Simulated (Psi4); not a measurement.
# Interaction calculation of PN2O (charge +1) (part 1 of 2)

System: PN2O, charge +1.
Method: MP2/STO-3G, RHF (Psi4 1.11).

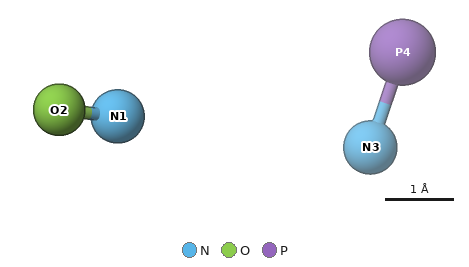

The structure (ball-and-stick view, seen at a tilt; atoms are numbered from 1 in the order of the input). Bond lengths as drawn: N–O 1.06 Å and N–P 1.49 Å.

**Results in brief**

| quantity | value |
| --- | --- |
| outcome | converged |
| basis functions | 24 |
| hardware | 1 thread of Intel Xeon @ 2.60GHz (Ice Lake), 24 GiB of memory available, shared host |
| wall time | 5.1 s |
| peak memory | 0.2 GiB |

**Input (run.py)**
```python
import psi4

psi4.set_memory('1600 MB')
psi4.set_num_threads(1)
psi4.set_output_file('run.log', False)

molecule = psi4.geometry("""
1 1
N      0.000000     0.000000    -0.531610
O      0.000000     0.000000     0.531610
--
0 1
N      0.139190    -1.325380    -4.203030
P      1.614110    -1.382010    -4.413000
symmetry c1
no_reorient
no_com
""")

psi4.set_options({
    'freeze_core': 'true',
})

E, wfn = psi4.energy("mp2/STO-3G", bsse_type=['cp', 'nocp'], molecule=molecule, return_wfn=True)
print(f'mp2/STO-3G energy: {E:.10f} Eh')
```

Run as:
```bash
python run.py
```

**Output**
```
Psi4 1.11 release

    SCF Algorithm Type (re)set to DF.

   => Loading Basis Set <=

    Name: STO-3G
    Role: ORBITAL
    Keyword: BASIS

         ---------------------------------------------------------
                                   SCF
                              RHF Reference
                        1 Threads,   1525 MiB Core
         ---------------------------------------------------------

  ==> Geometry <==

    Molecular point group: c1
    Full point group: C1

    Geometry (in Bohr), charge = 0, multiplicity = 1:

       Center              X                  Y                   Z               Mass
    ------------   -----------------  -----------------  -----------------  -----------------
         N            0.263030979402    -2.504605212159    -7.942575597083    14.003074004430
         P            3.050225836363    -2.611620402644    -8.339361391645    30.973761998420

  Running in c1 symmetry.

  Rotational constants: A =      0.92579  B =      0.01691  C =      0.01660 [cm^-1]
  Rotational constants: A =  27754.55887  B =    506.85496  C =    497.76476 [MHz]
  Nuclear repulsion =   37.269334027208828

  Charge       = 0
  Multiplicity = 1
  Electrons    = 22
  Nalpha       = 11
  Nbeta        = 11

  ==> Algorithm <==

  SCF Algorithm Type is DF.
  DIIS enabled.
  MOM disabled.
  Fractional occupation disabled.
  Guess Type is SAD.
  Energy threshold   = 1.00e-08
  Density threshold  = 1.00e-08
  Integral threshold = 1.00e-12

  ==> Primary Basis <==

  Basis Set: STO-3G
    Blend: STO-3G
    Number of shells: 8
    Number of basis functions: 14
    Number of Cartesian functions: 14
    Spherical Harmonics?: true
    Max angular momentum: 1

   => Loading Basis Set <=

    Name: (STO-3G AUX)
    Role: JKFIT
    Keyword: DF_BASIS_SCF

  ==> Integral Setup <==

  DFHelper Memory: AOs need 0.001 GiB; user supplied 1.118 GiB.
  SCF_SUBTYPE=INCORE selected. In-core MEM_DF algorithm will be used.
  Using in-core AOs.

  ==> MemDFJK: Density-Fitted J/K Matrices <==

    J tasked:                   Yes
    K tasked:                   Yes
    wK tasked:                   No
    Memory [MiB]:              1144
    Algorithm:                 Core
    Schwarz Cutoff:           1E-12
    Mask sparsity (%):       1.0204
    Fitting Condition:        1E-10

   => Auxiliary Basis Set <=

  Basis Set: (STO-3G AUX)
    Blend: DEF2-UNIVERSAL-JKFIT
    Number of shells: 63
    Number of basis functions: 205
    Number of Cartesian functions: 248
    Spherical Harmonics?: true
    Max angular momentum: 4

  Minimum eigenvalue in the overlap matrix is 2.5784572331E-01.
  Reciprocal condition number of the overlap matrix is 1.4073361391E-01.
    Using symmetric orthogonalization.

  ==> Pre-Iterations <==

  SCF Guess: Superposition of Atomic Densities via on-the-fly atomic UHF (no occupation information).

   -------------------------
    Irrep   Nso     Nmo
   -------------------------
     A         14      14
   -------------------------
    Total      14      14
   -------------------------

  ==> Iterations <==

                           Total Energy        Delta E     RMS |[F,P]|

   @DF-RHF iter SAD:  -389.35042712372990   -3.89350e+02   0.00000e+00
   @DF-RHF iter   1:  -390.45891560819740   -1.10849e+00   2.98721e-02 DIIS/ADIIS
   @DF-RHF iter   2:  -390.37259889734133    8.63167e-02   4.27653e-02 DIIS/ADIIS
   @DF-RHF iter   3:  -390.59041568616334   -2.17817e-01   3.43061e-03 DIIS/ADIIS
   @DF-RHF iter   4:  -390.59196309223097   -1.54741e-03   4.30446e-04 DIIS/ADIIS
   @DF-RHF iter   5:  -390.59202402063153   -6.09284e-05   1.16140e-04 DIIS/ADIIS
   @DF-RHF iter   6:  -390.59202883452917   -4.81390e-06   7.88534e-06 DIIS
   @DF-RHF iter   7:  -390.59202884163676   -7.10759e-09   3.05458e-07 DIIS
   @DF-RHF iter   8:  -390.59202884164995   -1.31877e-11   1.64204e-08 DIIS
   @DF-RHF iter   9:  -390.59202884164955    3.97904e-13   3.94386e-10 DIIS
  Energy and wave function converged.

  ==> Post-Iterations <==

    Orbital Energies [Eh]
    ---------------------

    Doubly Occupied:

       1A    -78.902036     2A    -15.262055     3A     -7.236251
       4A     -5.058592     5A     -5.056771     6A     -5.056771
       7A     -1.051913     8A     -0.553953     9A     -0.341231
      10A     -0.320306    11A     -0.320306

    Virtual:

      12A      0.258026    13A      0.258026    14A      0.698955

    Final Occupation by Irrep:
              A
    DOCC [    11 ]
    NA   [    11 ]
    NB   [    11 ]

  @DF-RHF Final Energy:  -390.59202884164955

   => Energetics <=

    Nuclear Repulsion Energy =             37.2693340272088278
    One-Electron Energy =                -617.4023577903972182
    Two-Electron Energy =                 189.5409949215388110
    Total Energy =                       -390.5920288416495509

Computation Completed

Properties will be evaluated at   0.000000,   0.000000,   0.000000 [a0]

Properties computed using the SCF density matrix

 Multipole Moments:

 ------------------------------------------------------------------------------------
     Multipole            Electronic (a.u.)      Nuclear  (a.u.)        Total (a.u.)
 ------------------------------------------------------------------------------------

 L = 1.  Multiply by 2.5417464519 to convert [e a0] to [Debye]
 Dipole X            :        -46.8135599           47.5946044            0.7810445
 Dipole Y            :         56.6765541          -56.7065425           -0.0299884
 Dipole Z            :        180.5772604         -180.6884501           -0.1111897
 Magnitude           :                                                    0.7894891

 ------------------------------------------------------------------------------------

	total time  =          0 seconds =       0.00 minutes

  //>>>>>>>>>>>>>>>>>>>>>>>>>>>>>>>>>>>//
  //               DFMP2               //
  //<<<<<<<<<<<<<<<<<<<<<<<<<<<<<<<<<<<//

   => Loading Basis Set <=

    Name: (STO-3G AUX)
    Role: RIFIT
    Keyword: DF_BASIS_MP2

	 --------------------------------------------------------
	                          DF-MP2
	      2nd-Order Density-Fitted Moller-Plesset Theory
	              RMP2 Wavefunction,   1 Threads

	 --------------------------------------------------------

   => Auxiliary Basis Set <=

  Basis Set: (STO-3G AUX)
    Blend: DEF2-SVP-RI
    Number of shells: 36
    Number of basis functions: 110
    Number of Cartesian functions: 128
    Spherical Harmonics?: true
    Max angular momentum: 3

	 --------------------------------------------------------
	                 NBF =    14, NAUX =   110
	 --------------------------------------------------------
	   CLASS    FOCC     OCC    AOCC    AVIR     VIR    FVIR
	   PAIRS       6      11       5       3       3       0
	 --------------------------------------------------------

	-----------------------------------------------------------
	 ==================> DF-MP2 Energies <====================
	-----------------------------------------------------------
	 Reference Energy          =    -390.5920288416495509 [Eh]
	 Singles Energy            =      -0.0000000000000000 [Eh]
	 Same-Spin Energy          =      -0.0503502073119435 [Eh]
	 Opposite-Spin Energy      =      -0.1346501029058725 [Eh]
	 Correlation Energy        =      -0.1850003102178161 [Eh]
	 Total Energy              =    -390.7770291518673389 [Eh]
	-----------------------------------------------------------
	 ================> DF-SCS-MP2 Energies <==================
	-----------------------------------------------------------
	 SCS Same-Spin Scale       =       0.3333333333333333 [-]
	 SCS Opposite-Spin Scale   =       1.2000000000000000 [-]
	 SCS Same-Spin Energy      =      -0.0167834024373145 [Eh]
	 SCS Opposite-Spin Energy  =      -0.1615801234870470 [Eh]
	 SCS Correlation Energy    =      -0.1783635259243616 [Eh]
	 SCS Total Energy          =    -390.7703923675738906 [Eh]
	-----------------------------------------------------------

	total time  =          0 seconds =       0.00 minutes

    Psi4 run time: 0:00:00.26

    -----------------------------------------------------------------------
                               Psi4 1.11 release

    h
    h
    h

    -----------------------------------------------------------------------

    Memory:     1.5 GiB
    Threads:    1
                ecpint, einsums, f̶o̶r̶t̶e̶, gauxc, gcp, g̶d̶m̶a̶, geometric, g̶p̶u̶_̶d̶f̶c̶c̶,
                i̶n̶t̶e̶g̶r̶a̶t̶o̶r̶x̶x̶, i̶p̶i̶, libefp, m̶d̶i̶, m̶p̶2̶d̶, m̶r̶c̶c̶, ooo,
                o̶p̶e̶n̶f̶e̶r̶m̶i̶o̶n̶p̶s̶i̶4̶, pcmsolver, p̶s̶i̶4̶f̶o̶c̶k̶c̶i̶, p̶s̶i̶x̶a̶s̶,
                p̶y̶e̶i̶n̶s̶u̶m̶s̶, r̶e̶s̶p̶, s̶i̶m̶i̶n̶t̶, s̶n̶s̶m̶p̶2̶,
                v̶2̶r̶d̶m̶_̶c̶a̶s̶s̶c̶f̶

    SCF Algorithm Type (re)set to DF.

  ==> Geometry <==

    Molecular point group: c1
    Full point group: C1

    Geometry (in Bohr), charge = 1, multiplicity = 1:

       Center              X                  Y                   Z               Mass
    ------------   -----------------  -----------------  -----------------  -----------------
         N            0.000000000000     0.000000000000    -1.004597305555    14.003074004430
         O            0.000000000000     0.000000000000     1.004597305555    15.994914619570
         N            0.263030979402    -2.504605212159    -7.942575597083    14.003074004430
         P            3.050225836363    -2.611620402644    -8.339361391645    30.973761998420

  Running in c1 symmetry.

  Rotational constants: A =      0.86652  B =      0.01677  C =      0.01648 [cm^-1]
  Rotational constants: A =  25977.60607  B =    502.83376  C =    494.00072 [MHz]
  Nuclear repulsion =  102.160704341723303

  Charge       = 1
  Multiplicity = 1
  Electrons    = 36
  Nalpha       = 18
  Nbeta        = 18

  ==> Primary Basis <==

  Basis Set: STO-3G
    Blend: STO-3G
    Number of shells: 14
    Number of basis functions: 24
    Number of Cartesian functions: 24
    Spherical Harmonics?: true
    Max angular momentum: 1

  ==> Integral Setup <==

  DFHelper Memory: AOs need 0.002 GiB; user supplied 1.118 GiB.
  SCF_SUBTYPE=INCORE selected. In-core MEM_DF algorithm will be used.
  Using in-core AOs.

  ==> MemDFJK: Density-Fitted J/K Matrices <==

    J tasked:                   Yes
    K tasked:                   Yes
    wK tasked:                   No
    Memory [MiB]:              1144
    Algorithm:                 Core
    Schwarz Cutoff:           1E-12
    Mask sparsity (%):      12.8472
    Fitting Condition:        1E-10

   => Auxiliary Basis Set <=

  Basis Set: (STO-3G AUX)
    Blend: DEF2-UNIVERSAL-JKFIT
    Number of shells: 113
    Number of basis functions: 359
    Number of Cartesian functions: 434
    Spherical Harmonics?: true
    Max angular momentum: 4

  Minimum eigenvalue in the overlap matrix is 1.9417484538E-01.
  Reciprocal condition number of the overlap matrix is 1.0363084347E-01.
    Using symmetric orthogonalization.

  ==> Pre-Iterations <==

  SCF Guess: Superposition of Atomic Densities via on-the-fly atomic UHF (no occupation information).

   -------------------------
    Irrep   Nso     Nmo
   -------------------------
     A         24      24
   -------------------------
    Total      24      24
   -------------------------

  ==> Iterations <==

                           Total Energy        Delta E     RMS |[F,P]|

   @DF-RHF iter SAD:  -516.17938343149990   -5.16179e+02   0.00000e+00
   @DF-RHF iter   1:  -517.64581084896349   -1.46643e+00   1.76670e-02 DIIS/ADIIS
   @DF-RHF iter   2:  -517.57355101370013    7.22598e-02   2.43321e-02 DIIS/ADIIS
   @DF-RHF iter   3:  -517.77987932359827   -2.06328e-01   1.50597e-03 DIIS/ADIIS
   @DF-RHF iter   4:  -517.78093494366578   -1.05562e-03   4.64719e-04 DIIS/ADIIS
   @DF-RHF iter   5:  -517.78102205246034   -8.71088e-05   2.68783e-04 DIIS/ADIIS
   @DF-RHF iter   6:  -517.78106152692521   -3.94745e-05   8.01479e-05 DIIS
   @DF-RHF iter   7:  -517.78106728418766   -5.75726e-06   9.94757e-06 DIIS
   @DF-RHF iter   8:  -517.78106813142540   -8.47238e-07   7.30460e-06 DIIS
   @DF-RHF iter   9:  -517.78106919076026   -1.05933e-06   1.97171e-06 DIIS
   @DF-RHF iter  10:  -517.78106923091866   -4.01584e-08   8.48406e-07 DIIS
   @DF-RHF iter  11:  -517.78106923493158   -4.01292e-09   1.62546e-07 DIIS
   @DF-RHF iter  12:  -517.78106923501036   -7.87850e-11   7.33811e-08 DIIS
   @DF-RHF iter  13:  -517.78106923503560   -2.52385e-11   4.96090e-08 DIIS
   @DF-RHF iter  14:  -517.78106923505618   -2.05773e-11   1.85685e-08 DIIS
   @DF-RHF iter  15:  -517.78106923505959   -3.41061e-12   5.10435e-09 DIIS
  Energy and wave function converged.

  ==> Post-Iterations <==

    Final Occupation by Irrep:
              A
    DOCC [    18 ]
    NA   [    18 ]
    NB   [    18 ]

  @DF-RHF Final Energy:  -517.78106923505959

   => Energetics <=
```
